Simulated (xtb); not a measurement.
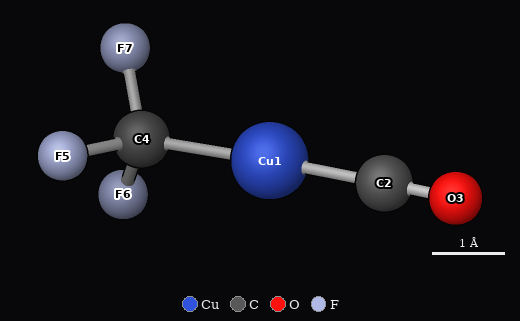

Figure 1. The structure (ball-and-stick view, seen at a tilt; atoms are numbered from 1 in the order of the input). Sticks mark near contacts.

## Run report: C2CuF3O, energy and gradient calculation

C2CuF3O (Cu(CO)(CF3)), multiplicity 3, SMILES [O+]#[C-]->[Cu][C](F)(F)F, computed with GFN2-xTB (xtb 6.7.1).

The geometry is that of the parent species in another charge or spin state. The geometry comes from this level: GFN2-xTB.

**Output**
```
* xtb version 6.7.1
   ID    Z sym.   atoms
    1   29 Cu     1
    2    6 C      2, 4
    3    8 O      3
    4    9 F      5-7

           -------------------------------------------------
          |                Calculation Setup                |
           -------------------------------------------------

          program call               : xtb coord --json --gfn 2 --input detailed.inp --grad -P 1
          coordinate file            : coord
          omp threads                :                     1

           -------------------------------------------------
          |                 G F N 2 - x T B                 |
           -------------------------------------------------

      * Hamiltonian:
        H0-scaling (s, p, d)           1.850000    2.230000    2.230000
        zeta-weighting                 0.500000
      * Dispersion:
        s8                             2.700000
        a1                             0.520000
        a2                             5.000000
        s9                             5.000000
      * Repulsion:
        kExp                           1.500000    1.000000
        rExp                           1.000000
      * Coulomb:
        alpha                          2.000000
        third order                    shell-resolved
        anisotropic                    true
        a3                             3.000000
        a5                             4.000000
        cn-shift                       1.200000
        cn-exp                         4.000000
        max-rad                        5.000000

          ...................................................
          :                      SETUP                      :
          :.................................................:
          :  # basis functions                  34          :
          :  # atomic orbitals                  33          :
          :  # shells                           15          :
          :  # electrons                        46          :
          :  max. iterations                   250          :
          :  Hamiltonian                  GFN2-xTB          :
          :  restarted?                      false          :
          :  GBSA solvation                  false          :
          :  PC potential                    false          :
          :  electronic temp.          300.0000000     K    :
          :  accuracy                    1.0000000          :
          :  -> integral cutoff          0.2500000E+02      :
          :  -> integral neglect         0.1000000E-07      :
          :  -> SCF convergence          0.1000000E-05 Eh   :
          :  -> wf. convergence          0.1000000E-03 e    :
          :  Broyden damping             0.4000000          :
          :  net charge                          0          :
          :  unpaired electrons                  2          :
          ...................................................

 iter      E             dE          RMSdq      gap      omega  full diag
   1    -26.2629310 -0.262629E+02  0.841E+00    0.00       0.0  T
   2    -26.2842412 -0.213102E-01  0.788E+00    0.00       1.0  T
   3    -26.3440207 -0.597795E-01  0.556E+00    0.00       1.0  T
   4    -26.3461949 -0.217421E-02  0.374E+00    0.00       1.0  T
   5    -26.3678179 -0.216230E-01  0.212E+00    0.00       1.0  T
   6    -26.3625619  0.525600E-02  0.998E-01    0.00       1.0  T
   7    -26.3687337 -0.617186E-02  0.456E-01    0.00       1.0  T
   8    -26.3701479 -0.141418E-02  0.172E-01    0.00       1.0  T
   9    -26.3701520 -0.408631E-05  0.194E-01    0.00       1.0  T
  10    -26.3701290  0.229776E-04  0.809E-02    0.00       1.0  T
  11    -26.3701308 -0.179875E-05  0.416E-02    0.00       1.0  T
  12    -26.3701385 -0.767015E-05  0.172E-02    0.00       2.2  T
  13    -26.3701390 -0.454056E-06  0.563E-03    0.00       6.7  T
  14    -26.3701390 -0.483886E-07  0.187E-03    0.00      20.2  T
  15    -26.3701390 -0.167921E-07  0.339E-04    0.00     111.6  T
  16    -26.3701390  0.582645E-11  0.340E-04    0.00     111.2  T

   *** convergence criteria satisfied after 16 iterations ***

         #    Occupation            Energy/Eh            Energy/eV
      -------------------------------------------------------------
         1        2.0000           -0.8995344             -24.4776
       ...           ...                  ...                  ...
        18        2.0000           -0.5036933             -13.7062
        19        2.0000           -0.5035953             -13.7035
        20        2.0000           -0.4990303             -13.5793
        21        1.9980           -0.4680706             -12.7369
        22        1.9980           -0.4680690             -12.7368
        23        1.0040           -0.4569028             -12.4330
        24        0.5013           -0.2832955              -7.7089 (HOMO)
        25        0.4987           -0.2832853              -7.7086 (LUMO)
        26                         -0.1211751              -3.2973
        27                         -0.1210580              -3.2942
        28                         -0.0104799              -0.2852
        29                         -0.0093597              -0.2547
       ...                                ...                  ...
        33                          0.9881125              26.8879
      -------------------------------------------------------------
                  HL-Gap            0.0000102 Eh            0.0003 eV
             Fermi-level           -0.3727233 Eh          -10.1423 eV

 transition dipole moment (au) for excitation:          23          24
     X       Y       Z
  -0.0688   0.4262   0.0122  total (au/Debye):    0.432   1.098
 dE (eV)             :    4.724
 oscillator strength :  0.30534E-01

 SCC (total)                   0 d,  0 h,  0 min,  0.009 sec
 SCC setup                      ...        0 min,  0.000 sec (  1.289%)
 Dispersion                     ...        0 min,  0.000 sec (  0.569%)
 classical contributions        ...        0 min,  0.000 sec (  0.236%)
 integral evaluation            ...        0 min,  0.001 sec ( 14.097%)
 iterations                     ...        0 min,  0.004 sec ( 48.206%)
 molecular gradient             ...        0 min,  0.002 sec ( 22.549%)
 printout                       ...        0 min,  0.001 sec ( 12.904%)

         :::::::::::::::::::::::::::::::::::::::::::::::::::::
         ::                     SUMMARY                     ::
         :::::::::::::::::::::::::::::::::::::::::::::::::::::
         :: total energy             -26.266201854410 Eh    ::
         :: gradient norm              0.208692865572 Eh/a0 ::
         :: HOMO-LUMO gap              0.000278009255 eV    ::
         ::.................................................::
         :: SCC energy               -26.370138619157 Eh    ::
         :: -> isotropic ES            0.053036207667 Eh    ::
         :: -> anisotropic ES          0.005104144802 Eh    ::
         :: -> anisotropic XC         -0.071261412593 Eh    ::
         :: -> dispersion             -0.003534252399 Eh    ::
         :: repulsion energy           0.103936764747 Eh    ::
         :: add. restraining           0.000000000000 Eh    ::
         :: total charge               0.000000000000 e     ::
         :::::::::::::::::::::::::::::::::::::::::::::::::::::

           -------------------------------------------------
          |                Property Printout                |
           -------------------------------------------------

    * Orbital Energies and Occupations

         #    Occupation            Energy/Eh            Energy/eV
      -------------------------------------------------------------
         1        2.0000           -0.8995344             -24.4776
       ...           ...                  ...                  ...
        12        2.0000           -0.5599639             -15.2374
        13        2.0000           -0.5599531             -15.2371
        14        2.0000           -0.5544222             -15.0866
        15        2.0000           -0.5460797             -14.8596
        16        2.0000           -0.5444793             -14.8160
        17        2.0000           -0.5444572             -14.8154
        18        2.0000           -0.5036933             -13.7062
        19        2.0000           -0.5035953             -13.7035
        20        2.0000           -0.4990303             -13.5793
        21        1.9980           -0.4680706             -12.7369
        22        1.9980           -0.4680690             -12.7368
        23        1.0040           -0.4569028             -12.4330
        24        0.5013           -0.2832955              -7.7089 (HOMO)
        25        0.4987           -0.2832853              -7.7086 (LUMO)
        26                         -0.1211751              -3.2973
        27                         -0.1210580              -3.2942
        28                         -0.0104799              -0.2852
        29                         -0.0093597              -0.2547
        30                          0.0026059               0.0709
        31                          0.1344326               3.6581
        32                          0.3378751               9.1941
        33                          0.9881125              26.8879
      -------------------------------------------------------------
                  HL-Gap            0.0000102 Eh            0.0003 eV
             Fermi-level           -0.3727233 Eh          -10.1423 eV

     #   Z          covCN         q      C6AA      α(0)
     1  29 Cu       1.702     0.184   146.409    27.552
     2   6 C        1.736     0.092    29.005     8.713
     3   8 O        0.856    -0.153    17.315     5.579
     4   6 C        3.168     0.384    20.256     7.354
     5   9 F        0.788    -0.168    10.914     3.902
     6   9 F        0.788    -0.169    10.922     3.904
     7   9 F        0.788    -0.169    10.920     3.904

 Mol. C6AA /au·bohr⁶  :       1240.066800
 Mol. C8AA /au·bohr⁸  :      47203.861306
 Mol. α(0) /au        :         60.907471

Wiberg/Mayer (AO) data.
largest (>0.10) Wiberg bond orders for each atom

 ---------------------------------------------------------------------------
     #   Z sym  total        # sym  WBO       # sym  WBO       # sym  WBO
 ---------------------------------------------------------------------------
     1  29 Cu   2.266 --     2 C    1.081     4 C    0.821
     2   6 C    3.230 --     3 O    2.104     1 Cu   1.081
     3   8 O    2.181 --     2 C    2.104
     4   6 C    3.700 --     5 F    0.948     6 F    0.947     7 F    0.946
                             1 Cu   0.821
     5   9 F    1.142 --     4 C    0.948
     6   9 F    1.141 --     4 C    0.947
     7   9 F    1.142 --     4 C    0.946
 ---------------------------------------------------------------------------

Topologies differ in total number of bonds
Writing topology from bond orders to xtbtopo.mol

molecular dipole:
                 x           y           z       tot (Debye)
 q only:        0.022       0.015       0.513
   full:        0.028       0.017       0.396       1.010
molecular quadrupole (traceless):
                xx          xy          yy          xz          yz          zz
 q only:        3.846      -0.004       3.849       0.055       0.037      -7.695
  q+dip:        3.847      -0.004       3.852       0.086       0.058      -7.699
   full:        6.231      -0.006       6.234       0.081       0.054     -12.465

           -------------------------------------------------
          | TOTAL ENERGY              -26.266201854410 Eh   |
          | GRADIENT NORM               0.208692865572 Eh/α |
          | HOMO-LUMO GAP               0.000278009255 eV   |
           -------------------------------------------------

------------------------------------------------------------------------
------------------------------------------------------------------------
 total:
 *  cpu-time:     0 d,  0 h,  0 min,  0.020 sec
 * ratio c/w:     1.000 speedup
 SCF:
 *  cpu-time:     0 d,  0 h,  0 min,  0.009 sec
 * ratio c/w:     1.000 speedup
```

This output came from the following input.

**Input (coord)**
```
$coord angs
     0.0295700     0.0099400     0.7353000  Cu
     0.0103900     0.0121900     2.5573600  C
    -0.0108600    -0.0101800     3.6837800  O
    -0.0017100     0.0012200    -1.2936300  C
    -0.6201500     1.0795400    -1.8956800  F
    -0.6432600    -1.0760300    -1.8769000  F
     1.2360300    -0.0166800    -1.9102300  F
$end
```

**File detailed.inp**
```
$chrg 0
$spin 2
$end
```

Launched with:
```bash
xtb coord --json --gfn 2 --input detailed.inp --grad -P 1 > xtb.out 2> xtb.err
```

**Key numbers**

```csv
quantity,value
outcome,converged
electrons treated,46
total energy,−26.266202 hartree
dispersion energy,−0.003534 hartree
basis functions,34
largest force,7.689 eV/Å
dipole moment,1.01 D
hardware,"1 thread of Intel Xeon (Sapphire Rapids), 192 GiB of memory available, shared host"
peak memory,0.07 GiB
```
